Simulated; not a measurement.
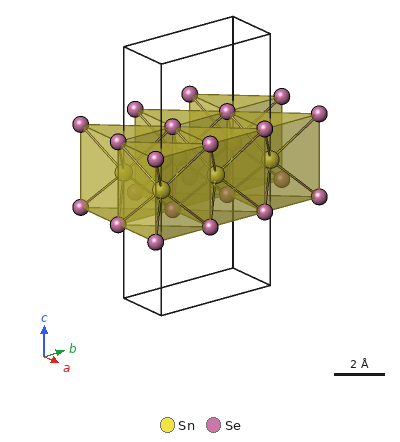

Fig. 1: The structure as given in the input (polyhedral view of the 1 × 2 repeat of the cell, with the vacuum cut short, seen slightly off an axis; polyhedra are completed across the faces of the cell).

Geometry relaxation of SnSe2

The run: geometry relaxation of SnSe2 (slab, 3 atoms in the cell). Method and program: DFT, PBE, dispersion d3bj, plane waves, PAW.

## Input
```yaml
crystal:
  lattice:
    - [3.8280973756, 0.0, 0.0]
    - [-1.9140486878, 3.2502250739, 0.0]
    - [0.0, 0.0, 32.0]
  atoms:
    - { symbol: Sn, position: [0.0, 0.0, 0.5] }
    - { symbol: Se, position: [0.3333333333, 0.6666666667, 0.5538707732] }
    - { symbol: Se, position: [0.3333333333, 0.6666666667, 0.4461292268] }
  periodic: [true, true, false]
basis:
  ecutwfc: 420
kpoints:
  mp_grid: { grid: [12, 12, 1] }
hamiltonian:
  xc: pbe
  dispersion: d3bj
scf:
  occupations: { method: fermi_dirac, width: 0.3 }
  n_extra_bands: 0
  max_iter: 80
output:
  forces: true
  eigenvalues: true
  stress: true
relax:
  adjacent_minimum: "off"
  f_tol: 0.01
  max_steps: 40
```

Run as:
```bash
dft run input.yaml --threads 1 --pin off --max-ram 2560MiB --backend cpu --events-out ev --progress --plain --runs-dir out
```

## What the program printed
```
Error: inconsistent input (scf.n_extra_bands, scf.occupations.method): n_bands = 23 leaves no empty band above the 23 bands per channel that the deck's 46 electrons occupy, and the occupations search for the Fermi level (a smearing at a finite width, or tetrahedra): a level found among occupied bands alone can fill a metal as an insulator; raise scf.n_extra_bands until at least 24 bands are solved (omitted, it auto-derives to 35) (see scf.n_extra_bands in the input reference)
```

## Outcome

- outcome: refused by the program
- hardware: 1 thread of AMD EPYC (Zen 3), 32 GiB of memory available, shared host

This input holds a deliberate fault: too few bands (`scf.n_extra_bands` and `scf.occupations`). Smearing needs empty bands above the Fermi level. The program refused the input: “inconsistent input (scf.n_extra_bands, scf.occupations.method): n_bands = 23 leaves no empty band above the 23 bands per channel that the deck's 46 electrons occupy, and the occupations search for the Fermi level (a smearing at a finite width, or tetrahedra): a level found among occupied bands alone can fill a metal as an insulator …”

Time and hardware: the run behind this (3 atoms in its input) lasted 0.09 s of wall time on one thread of AMD EPYC 7R13 (Zen 3). The machine was shared, so the time is rough. The program was a development build.
